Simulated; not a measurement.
# The potential across Ti₂NCl₂ MXene bilayer

Ti₂NCl₂ MXene bilayer between vacuum on both sides (PBE-D3(BJ), 18 × 18 k-points in the plane). The curve is the electrostatic potential energy of an electron, averaged over planes parallel to the surface; zero is the Fermi level.

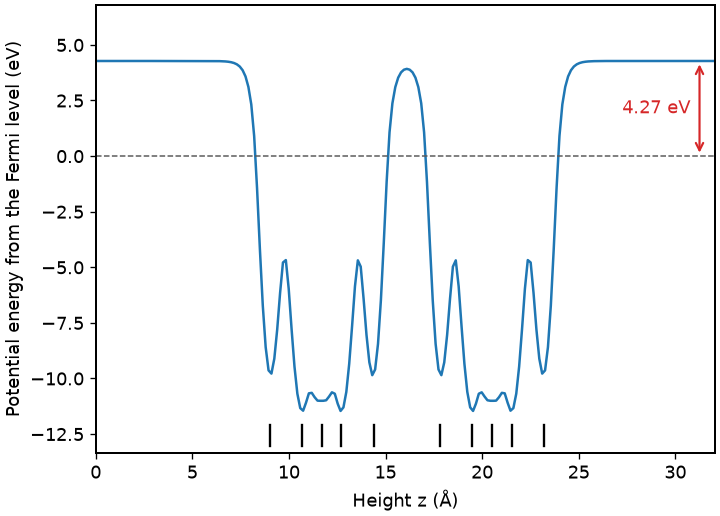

Away from the layers the potential is flat, and its height above the Fermi level is the work function: 4.27 eV on both faces. The ticks at the foot mark the ten atomic layers, 14.2 Å from the first to the last. Near the atoms the curve depends on how their cores are smoothed; only its flat parts count here. The sheet is a model: the run doesn't tell whether it can be made.

Values given without a source come from calculations.

Cost of the run (SCF, bands and DOS, PBE-D3(BJ), Ti2NCl2, 10 atoms, k-mesh 18×18×1, cutoff 420 eV): 35 s of wall time on 4 threads of Intel Xeon Platinum 8488C (Sapphire Rapids), shared host.
